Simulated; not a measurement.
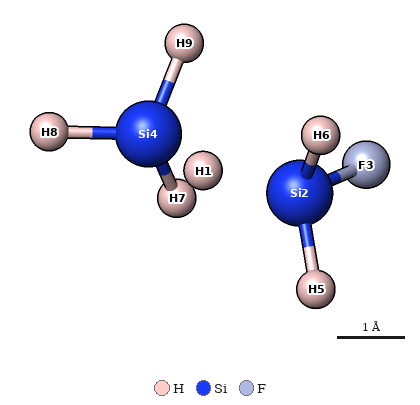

Figure 1. The starting structure (ball-and-stick view, seen at a tilt; atoms are numbered from 1 in the order of the input). Bond lengths as drawn: F–Si 1.65 Å and H–Si 1.50 to 1.51 Å.

## Si$_{2}$H$_{6}$F: molecular dynamics (part 1 of 4)

- system: Si$_{2}$H$_{6}$F, multiplicity 2
- method: UKS PBE/def2-SVP

It belongs to a series of runs on one base structure; here: dynamics from the highest image of the converged band. Figures and captions count atoms from 1; the log counts them from 0 in places.

The input:
```yaml
crystal:
  periodic: [false, false, false]
  atoms:
    - { symbol: H, position_ang: [0.263599, -0.2409, 0.449714] }
    - { symbol: Si, position_ang: [0.142923, -1.583812, -0.638144] }
    - { symbol: F, position_ang: [-0.583159, -0.732654, -1.847818] }
    - { symbol: Si, position_ang: [-0.036795, 1.501414, 0.812756] }
    - { symbol: H, position_ang: [-0.801317, -2.679217, -0.212228] }
    - { symbol: H, position_ang: [1.433464, -2.147088, -1.17745] }
    - { symbol: H, position_ang: [-1.52901, 1.669623, 0.735088] }
    - { symbol: H, position_ang: [0.476198, 1.930998, 2.161679] }
    - { symbol: H, position_ang: [0.633799, 2.281737, -0.283497] }
magnetization:
  spin_polarized: true
  initial_magnetization: 1
basis:
  gaussian: { orbitals: def2-SVP }
hamiltonian:
  xc: pbe
md:
  timestep: 0.5
  n_steps: 200
  ensemble: nve
  temperature: 300.0
  initial_velocities: maxwell_boltzmann
  seed: 8471
```

Machine: 2 threads of Intel Xeon (Granite Rapids), 16 GiB of memory available, shared host.

Launch command:
```bash
dft run input.yaml --threads 2 --pin off --max-ram 3072MiB --backend cpu --events-out ev --progress --plain --runs-dir out
```

Output:
```
Engine: dft, x86_64-unknown-linux-gnu
Functional definition: PBE
  parameter kappa = 0.804
  parameter beta = 0.06672455060314922
  exchange = pbe_x(kappa = kappa, mu = beta*pi^2/3)
  correlation = pbe_c(beta = beta)
888 factors; their error is unknown
mean field evaluation 1: about -18548.5413 eV, gradient 2.2e1 eV
mean field evaluation 2: about -18543.6286 eV, gradient 4.7e1 eV
mean field evaluation 4: about -18550.4943 eV, gradient 7.9e-1 eV
mean field evaluation 8: about -18550.4231 eV, gradient 3.8e-2 eV
mean field evaluation 16: about -18550.4231 eV, gradient 1.9e-5 eV
mean field -18550.42310048 eV, -681.7154750141 hartree, gradient 1.9e-5 eV, S^2 0.753246; 0 other end points of the search recorded, 0 dependent functions left out
the calculation of the forces begins
reference -18550.42313670 eV, -681.7154763454 hartree; 22, 21 occupied and 58, 59 virtual orbitals, 888 factors
md step     0: t =     0.00 fs  T =   300.0 K  F+E_penalty+E_count = -18550.42310048 eV  E_kin = 0.271446 eV  conserved = -18550.15165448 eV  (28 SCF iters)
these checks for a lower state are left out or cut short: starts, cluster_reference, orbital_swaps, neighbouring_geometries, increment
888 factors; their error is unknown
mean field -18550.42049584 eV, -681.7153792953 hartree, gradient 5.7e-6 eV, S^2 0.753256; 0 other end points of the search recorded, 0 dependent functions left out
the calculation of the forces begins
reference -18550.42053201 eV, -681.7153806246 hartree; 22, 21 occupied and 58, 59 virtual orbitals, 888 factors
md step     1: t =     0.50 fs  T =   297.1 K  F+E_penalty+E_count = -18550.42049584 eV  E_kin = 0.268858 eV  conserved = -18550.15163771 eV  (30 SCF iters)
[... from here on the SCF iterations and repeated set-up lines of each step are left out, up to the last step ...]
md step     2: t =     1.00 fs  T =   288.3 K  F+E_penalty+E_count = -18550.41245168 eV  E_kin = 0.260874 eV  conserved = -18550.15157781 eV  (31 SCF iters)
md step     3: t =     1.50 fs  T =   274.6 K  F+E_penalty+E_count = -18550.39993953 eV  E_kin = 0.248458 eV  conserved = -18550.15148171 eV  (31 SCF iters)
md step     4: t =     2.00 fs  T =   257.7 K  F+E_penalty+E_count = -18550.38449873 eV  E_kin = 0.233135 eV  conserved = -18550.15136388 eV  (30 SCF iters)
md step     5: t =     2.50 fs  T =   239.6 K  F+E_penalty+E_count = -18550.36800365 eV  E_kin = 0.216760 eV  conserved = -18550.15124392 eV  (30 SCF iters)
md step     6: t =     3.00 fs  T =   222.4 K  F+E_penalty+E_count = -18550.35235408 eV  E_kin = 0.201210 eV  conserved = -18550.15114366 eV  (30 SCF iters)
md step     7: t =     3.50 fs  T =   207.8 K  F+E_penalty+E_count = -18550.33914287 eV  E_kin = 0.188063 eV  conserved = -18550.15107973 eV  (25 SCF iters)
md step     8: t =     4.00 fs  T =   197.1 K  F+E_penalty+E_count = -18550.32938415 eV  E_kin = 0.178322 eV  conserved = -18550.15106235 eV  (24 SCF iters)
md step     9: t =     4.50 fs  T =   190.4 K  F+E_penalty+E_count = -18550.32335855 eV  E_kin = 0.172268 eV  conserved = -18550.15109092 eV  (24 SCF iters)
md step    10: t =     5.00 fs  T =   187.3 K  F+E_penalty+E_count = -18550.32062077 eV  E_kin = 0.169466 eV  conserved = -18550.15115510 eV  (24 SCF iters)
md step    11: t =     5.50 fs  T =   186.7 K  F+E_penalty+E_count = -18550.32015937 eV  E_kin = 0.168922 eV  conserved = -18550.15123778 eV  (31 SCF iters)
md step    12: t =     6.00 fs  T =   187.2 K  F+E_penalty+E_count = -18550.32066174 eV  E_kin = 0.169342 eV  conserved = -18550.15131978 eV  (31 SCF iters)
md step    13: t =     6.50 fs  T =   187.3 K  F+E_penalty+E_count = -18550.32081365 eV  E_kin = 0.169429 eV  conserved = -18550.15138470 eV  (30 SCF iters)
md step    14: t =     7.00 fs  T =   185.8 K  F+E_penalty+E_count = -18550.31956274 eV  E_kin = 0.168142 eV  conserved = -18550.15142081 eV  (31 SCF iters)
md step    15: t =     7.50 fs  T =   182.2 K  F+E_penalty+E_count = -18550.31630356 eV  E_kin = 0.164880 eV  conserved = -18550.15142387 eV  (30 SCF iters)
md step    16: t =     8.00 fs  T =   176.3 K  F+E_penalty+E_count = -18550.31095905 eV  E_kin = 0.159564 eV  conserved = -18550.15139471 eV  (30 SCF iters)
md step    17: t =     8.50 fs  T =   168.7 K  F+E_penalty+E_count = -18550.30397059 eV  E_kin = 0.152632 eV  conserved = -18550.15133860 eV  (31 SCF iters)
md step    18: t =     9.00 fs  T =   160.2 K  F+E_penalty+E_count = -18550.29621236 eV  E_kin = 0.144948 eV  conserved = -18550.15126405 eV  (31 SCF iters)
md step    19: t =     9.50 fs  T =   152.2 K  F+E_penalty+E_count = -18550.28885440 eV  E_kin = 0.137672 eV  conserved = -18550.15118273 eV  (28 SCF iters)
md step    20: t =    10.00 fs  T =   146.0 K  F+E_penalty+E_count = -18550.28318961 eV  E_kin = 0.132084 eV  conserved = -18550.15110594 eV  (31 SCF iters)
md step    21: t =    10.50 fs  T =   143.0 K  F+E_penalty+E_count = -18550.28044948 eV  E_kin = 0.129404 eV  conserved = -18550.15104550 eV  (31 SCF iters)
md step    22: t =    11.00 fs  T =   144.3 K  F+E_penalty+E_count = -18550.28161810 eV  E_kin = 0.130607 eV  conserved = -18550.15101156 eV  (30 SCF iters)
md step    23: t =    11.50 fs  T =   150.6 K  F+E_penalty+E_count = -18550.28726787 eV  E_kin = 0.136256 eV  conserved = -18550.15101187 eV  (30 SCF iters)
md step    24: t =    12.00 fs  T =   161.8 K  F+E_penalty+E_count = -18550.29743654 eV  E_kin = 0.146386 eV  conserved = -18550.15105017 eV  (30 SCF iters)
md step    25: t =    12.50 fs  T =   177.3 K  F+E_penalty+E_count = -18550.31156911 eV  E_kin = 0.160444 eV  conserved = -18550.15112499 eV  (31 SCF iters)
md step    26: t =    13.00 fs  T =   196.0 K  F+E_penalty+E_count = -18550.32854185 eV  E_kin = 0.177313 eV  conserved = -18550.15122912 eV  (30 SCF iters)
md step    27: t =    13.50 fs  T =   216.0 K  F+E_penalty+E_count = -18550.34677630 eV  E_kin = 0.195426 eV  conserved = -18550.15135049 eV  (31 SCF iters)
md step    28: t =    14.00 fs  T =   235.4 K  F+E_penalty+E_count = -18550.36443442 eV  E_kin = 0.212962 eV  conserved = -18550.15147263 eV  (30 SCF iters)
md step    29: t =    14.50 fs  T =   252.1 K  F+E_penalty+E_count = -18550.37967685 eV  E_kin = 0.228100 eV  conserved = -18550.15157720 eV  (30 SCF iters)
md step    30: t =    15.00 fs  T =   264.5 K  F+E_penalty+E_count = -18550.39094873 eV  E_kin = 0.239302 eV  conserved = -18550.15164639 eV  (31 SCF iters)
md step    31: t =    15.50 fs  T =   271.4 K  F+E_penalty+E_count = -18550.39725108 eV  E_kin = 0.245585 eV  conserved = -18550.15166634 eV  (30 SCF iters)
md step    32: t =    16.00 fs  T =   272.7 K  F+E_penalty+E_count = -18550.39834842 eV  E_kin = 0.246718 eV  conserved = -18550.15163031 eV  (29 SCF iters)
md step    33: t =    16.50 fs  T =   268.9 K  F+E_penalty+E_count = -18550.39486398 eV  E_kin = 0.243321 eV  conserved = -18550.15154249 eV  (29 SCF iters)
md step    34: t =    17.00 fs  T =   261.7 K  F+E_penalty+E_count = -18550.38821857 eV  E_kin = 0.236802 eV  conserved = -18550.15141681 eV  (29 SCF iters)
md step    35: t =    17.50 fs  T =   253.2 K  F+E_penalty+E_count = -18550.38040551 eV  E_kin = 0.229129 eV  conserved = -18550.15127679 eV  (30 SCF iters)
md step    36: t =    18.00 fs  T =   245.9 K  F+E_penalty+E_count = -18550.37362090 eV  E_kin = 0.222469 eV  conserved = -18550.15115178 eV  (30 SCF iters)
md step    37: t =    18.50 fs  T =   241.8 K  F+E_penalty+E_count = -18550.36981656 eV  E_kin = 0.218747 eV  conserved = -18550.15106913 eV  (30 SCF iters)
md step    38: t =    19.00 fs  T =   242.3 K  F+E_penalty+E_count = -18550.37028060 eV  E_kin = 0.219233 eV  conserved = -18550.15104751 eV  (27 SCF iters)
md step    39: t =    19.50 fs  T =   247.8 K  F+E_penalty+E_count = -18550.37535078 eV  E_kin = 0.224259 eV  conserved = -18550.15109191 eV  (24 SCF iters)
md step    40: t =    20.00 fs  T =   257.7 K  F+E_penalty+E_count = -18550.38433756 eV  E_kin = 0.233145 eV  conserved = -18550.15119253 eV  (30 SCF iters)
md step    41: t =    20.50 fs  T =   270.0 K  F+E_penalty+E_count = -18550.39567382 eV  E_kin = 0.244347 eV  conserved = -18550.15132719 eV  (29 SCF iters)
md step    42: t =    21.00 fs  T =   282.7 K  F+E_penalty+E_count = -18550.40724785 eV  E_kin = 0.255778 eV  conserved = -18550.15146954 eV  (30 SCF iters)
md step    43: t =    21.50 fs  T =   293.1 K  F+E_penalty+E_count = -18550.41682060 eV  E_kin = 0.265227 eV  conserved = -18550.15159356 eV  (30 SCF iters)
md step    44: t =    22.00 fs  T =   299.2 K  F+E_penalty+E_count = -18550.42243221 eV  E_kin = 0.270753 eV  conserved = -18550.15167916 eV  (30 SCF iters)
md step    45: t =    22.50 fs  T =   299.5 K  F+E_penalty+E_count = -18550.42271445 eV  E_kin = 0.270999 eV  conserved = -18550.15171535 eV  (30 SCF iters)
md step    46: t =    23.00 fs  T =   293.3 K  F+E_penalty+E_count = -18550.41706735 eV  E_kin = 0.265366 eV  conserved = -18550.15170095 eV  (30 SCF iters)
md step    47: t =    23.50 fs  T =   280.8 K  F+E_penalty+E_count = -18550.40569515 eV  E_kin = 0.254055 eV  conserved = -18550.15164006 eV  (30 SCF iters)
md step    48: t =    24.00 fs  T =   263.0 K  F+E_penalty+E_count = -18550.38953580 eV  E_kin = 0.237993 eV  conserved = -18550.15154327 eV  (30 SCF iters)
md step    49: t =    24.50 fs  T =   241.7 K  F+E_penalty+E_count = -18550.37010698 eV  E_kin = 0.218685 eV  conserved = -18550.15142231 eV  (30 SCF iters)
md step    50: t =    25.00 fs  T =   218.9 K  F+E_penalty+E_count = -18550.34931484 eV  E_kin = 0.198024 eV  conserved = -18550.15129088 eV  (30 SCF iters)
md step    51: t =    25.50 fs  T =   196.8 K  F+E_penalty+E_count = -18550.32924084 eV  E_kin = 0.178078 eV  conserved = -18550.15116270 eV  (30 SCF iters)
md step    52: t =    26.00 fs  T =   177.8 K  F+E_penalty+E_count = -18550.31192604 eV  E_kin = 0.160876 eV  conserved = -18550.15105001 eV  (25 SCF iters)
md step    53: t =    26.50 fs  T =   163.8 K  F+E_penalty+E_count = -18550.29916597 eV  E_kin = 0.148202 eV  conserved = -18550.15096446 eV  (24 SCF iters)
md step    54: t =    27.00 fs  T =   156.3 K  F+E_penalty+E_count = -18550.29232244 eV  E_kin = 0.141407 eV  conserved = -18550.15091564 eV  (25 SCF iters)
md step    55: t =    27.50 fs  T =   156.1 K  F+E_penalty+E_count = -18550.29216960 eV  E_kin = 0.141259 eV  conserved = -18550.15091019 eV  (25 SCF iters)
md step    56: t =    28.00 fs  T =   163.4 K  F+E_penalty+E_count = -18550.29879042 eV  E_kin = 0.147840 eV  conserved = -18550.15095056 eV  (25 SCF iters)
md step    57: t =    28.50 fs  T =   177.4 K  F+E_penalty+E_count = -18550.31154114 eV  E_kin = 0.160507 eV  conserved = -18550.15103435 eV  (24 SCF iters)
md step    58: t =    29.00 fs  T =   196.7 K  F+E_penalty+E_count = -18550.32909501 eV  E_kin = 0.177941 eV  conserved = -18550.15115429 eV  (29 SCF iters)
md step    59: t =    29.50 fs  T =   219.1 K  F+E_penalty+E_count = -18550.34956681 eV  E_kin = 0.198269 eV  conserved = -18550.15129766 eV  (30 SCF iters)
md step    60: t =    30.00 fs  T =   242.3 K  F+E_penalty+E_count = -18550.37071412 eV  E_kin = 0.219266 eV  conserved = -18550.15144853 eV  (30 SCF iters)
md step    61: t =    30.50 fs  T =   263.7 K  F+E_penalty+E_count = -18550.39019614 eV  E_kin = 0.238607 eV  conserved = -18550.15158878 eV  (29 SCF iters)
md step    62: t =    31.00 fs  T =   280.9 K  F+E_penalty+E_count = -18550.40586884 eV  E_kin = 0.254170 eV  conserved = -18550.15169874 eV  (29 SCF iters)
md step    63: t =    31.50 fs  T =   292.1 K  F+E_penalty+E_count = -18550.41609225 eV  E_kin = 0.264331 eV  conserved = -18550.15176081 eV  (29 SCF iters)
md step    64: t =    32.00 fs  T =   296.5 K  F+E_penalty+E_count = -18550.42000880 eV  E_kin = 0.268248 eV  conserved = -18550.15176037 eV  (30 SCF iters)
md step    65: t =    32.50 fs  T =   294.1 K  F+E_penalty+E_count = -18550.41775489 eV  E_kin = 0.266063 eV  conserved = -18550.15169195 eV  (29 SCF iters)
md step    66: t =    33.00 fs  T =   286.2 K  F+E_penalty+E_count = -18550.41054028 eV  E_kin = 0.258980 eV  conserved = -18550.15156045 eV  (30 SCF iters)
md step    67: t =    33.50 fs  T =   275.4 K  F+E_penalty+E_count = -18550.40054814 eV  E_kin = 0.249163 eV  conserved = -18550.15138475 eV  (29 SCF iters)
md step    68: t =    34.00 fs  T =   264.6 K  F+E_penalty+E_count = -18550.39061795 eV  E_kin = 0.239419 eV  conserved = -18550.15119893 eV  (30 SCF iters)
md step    69: t =    34.50 fs  T =   257.2 K  F+E_penalty+E_count = -18550.38371888 eV  E_kin = 0.232675 eV  conserved = -18550.15104360 eV  (29 SCF iters)
md step    70: t =    35.00 fs  T =   255.7 K  F+E_penalty+E_count = -18550.38231068 eV  E_kin = 0.231352 eV  conserved = -18550.15095833 eV  (24 SCF iters)
md step    71: t =    35.50 fs  T =   261.7 K  F+E_penalty+E_count = -18550.38773850 eV  E_kin = 0.236770 eV  conserved = -18550.15096819 eV  (24 SCF iters)
md step    72: t =    36.00 fs  T =   274.9 K  F+E_penalty+E_count = -18550.39985145 eV  E_kin = 0.248777 eV  conserved = -18550.15107490 eV  (24 SCF iters)
md step    73: t =    36.50 fs  T =   293.7 K  F+E_penalty+E_count = -18550.41698170 eV  E_kin = 0.265727 eV  conserved = -18550.15125487 eV  (29 SCF iters)
md step    74: t =    37.00 fs  T =   314.8 K  F+E_penalty+E_count = -18550.43630889 eV  E_kin = 0.284843 eV  conserved = -18550.15146555 eV  (29 SCF iters)
md step    75: t =    37.50 fs  T =   334.7 K  F+E_penalty+E_count = -18550.45450395 eV  E_kin = 0.302843 eV  conserved = -18550.15166069 eV  (30 SCF iters)
md step    76: t =    38.00 fs  T =   350.0 K  F+E_penalty+E_count = -18550.46844931 eV  E_kin = 0.316647 eV  conserved = -18550.15180226 eV  (29 SCF iters)
md step    77: t =    38.50 fs  T =   358.1 K  F+E_penalty+E_count = -18550.47584046 eV  E_kin = 0.323972 eV  conserved = -18550.15186840 eV  (30 SCF iters)
md step    78: t =    39.00 fs  T =   357.7 K  F+E_penalty+E_count = -18550.47554073 eV  E_kin = 0.323686 eV  conserved = -18550.15185477 eV  (29 SCF iters)
md step    79: t =    39.50 fs  T =   349.1 K  F+E_penalty+E_count = -18550.46766136 eV  E_kin = 0.315889 eV  conserved = -18550.15177205 eV  (28 SCF iters)
md step    80: t =    40.00 fs  T =   333.5 K  F+E_penalty+E_count = -18550.45341259 eV  E_kin = 0.301773 eV  conserved = -18550.15163911 eV  (29 SCF iters)
md step    81: t =    40.50 fs  T =   313.1 K  F+E_penalty+E_count = -18550.43481331 eV  E_kin = 0.283335 eV  conserved = -18550.15147786 eV  (30 SCF iters)
md step    82: t =    41.00 fs  T =   290.7 K  F+E_penalty+E_count = -18550.41434277 eV  E_kin = 0.263031 eV  conserved = -18550.15131221 eV  (30 SCF iters)
md step    83: t =    41.50 fs  T =   269.0 K  F+E_penalty+E_count = -18550.39458448 eV  E_kin = 0.243423 eV  conserved = -18550.15116106 eV  (30 SCF iters)
md step    84: t =    42.00 fs  T =   250.7 K  F+E_penalty+E_count = -18550.37791302 eV  E_kin = 0.226873 eV  conserved = -18550.15104031 eV  (24 SCF iters)
md step    85: t =    42.50 fs  T =   237.9 K  F+E_penalty+E_count = -18550.36623133 eV  E_kin = 0.215269 eV  conserved = -18550.15096208 eV  (24 SCF iters)
md step    86: t =    43.00 fs  T =   231.9 K  F+E_penalty+E_count = -18550.36077310 eV  E_kin = 0.209839 eV  conserved = -18550.15093384 eV  (24 SCF iters)
md step    87: t =    43.50 fs  T =   233.2 K  F+E_penalty+E_count = -18550.36198075 eV  E_kin = 0.211023 eV  conserved = -18550.15095793 eV  (24 SCF iters)
md step    88: t =    44.00 fs  T =   241.4 K  F+E_penalty+E_count = -18550.36946853 eV  E_kin = 0.218437 eV  conserved = -18550.15103135 eV  (25 SCF iters)
md step    89: t =    44.50 fs  T =   255.2 K  F+E_penalty+E_count = -18550.38207546 eV  E_kin = 0.230931 eV  conserved = -18550.15114483 eV  (24 SCF iters)
md step    90: t =    45.00 fs  T =   272.7 K  F+E_penalty+E_count = -18550.39801031 eV  E_kin = 0.246725 eV  conserved = -18550.15128490 eV  (30 SCF iters)
md step    91: t =    45.50 fs  T =   291.4 K  F+E_penalty+E_count = -18550.41507371 eV  E_kin = 0.263639 eV  conserved = -18550.15143441 eV  (29 SCF iters)
md step    92: t =    46.00 fs  T =   308.8 K  F+E_penalty+E_count = -18550.43093798 eV  E_kin = 0.279365 eV  conserved = -18550.15157280 eV  (30 SCF iters)
md step    93: t =    46.50 fs  T =   322.5 K  F+E_penalty+E_count = -18550.44346442 eV  E_kin = 0.291783 eV  conserved = -18550.15168160 eV  (30 SCF iters)
md step    94: t =    47.00 fs  T =   330.8 K  F+E_penalty+E_count = -18550.45101279 eV  E_kin = 0.299270 eV  conserved = -18550.15174292 eV  (29 SCF iters)
md step    95: t =    47.50 fs  T =   332.6 K  F+E_penalty+E_count = -18550.45271851 eV  E_kin = 0.300975 eV  conserved = -18550.15174332 eV  (29 SCF iters)
md step    96: t =    48.00 fs  T =   328.3 K  F+E_penalty+E_count = -18550.44868921 eV  E_kin = 0.297012 eV  conserved = -18550.15167737 eV  (30 SCF iters)
md step    97: t =    48.50 fs  T =   318.9 K  F+E_penalty+E_count = -18550.44007570 eV  E_kin = 0.288525 eV  conserved = -18550.15155108 eV  (30 SCF iters)
md step    98: t =    49.00 fs  T =   306.8 K  F+E_penalty+E_count = -18550.42897198 eV  E_kin = 0.277590 eV  conserved = -18550.15138159 eV  (29 SCF iters)
md step    99: t =    49.50 fs  T =   295.0 K  F+E_penalty+E_count = -18550.41812565 eV  E_kin = 0.266927 eV  conserved = -18550.15119888 eV  (29 SCF iters)
md step   100: t =    50.00 fs  T =   286.7 K  F+E_penalty+E_count = -18550.41046219 eV  E_kin = 0.259422 eV  conserved = -18550.15104043 eV  (27 SCF iters)
md step   101: t =    50.50 fs  T =   284.6 K  F+E_penalty+E_count = -18550.40849451 eV  E_kin = 0.257550 eV  conserved = -18550.15094418 eV  (24 SCF iters)
md step   102: t =    51.00 fs  T =   290.4 K  F+E_penalty+E_count = -18550.41373820 eV  E_kin = 0.262801 eV  conserved = -18550.15093675 eV  (24 SCF iters)
md step   103: t =    51.50 fs  T =   304.2 K  F+E_penalty+E_count = -18550.42629976 eV  E_kin = 0.275274 eV  conserved = -18550.15102613 eV  (25 SCF iters)
md step   104: t =    52.00 fs  T =   324.5 K  F+E_penalty+E_count = -18550.44477046 eV  E_kin = 0.293576 eV  conserved = -18550.15119468 eV  (30 SCF iters)
md step   105: t =    52.50 fs  T =   348.2 K  F+E_penalty+E_count = -18550.46649318 eV  E_kin = 0.315087 eV  conserved = -18550.15140570 eV  (29 SCF iters)
md step   106: t =    53.00 fs  T =   371.9 K  F+E_penalty+E_count = -18550.48812829 eV  E_kin = 0.336514 eV  conserved = -18550.15161379 eV  (29 SCF iters)
```

Run time: the PBE/def2-SVP dynamics run behind this (9 atoms in its input) needed 2.8 min on 2 threads of Intel Xeon 6975P-C (Granite Rapids). The machine was shared, and the program was a development build.
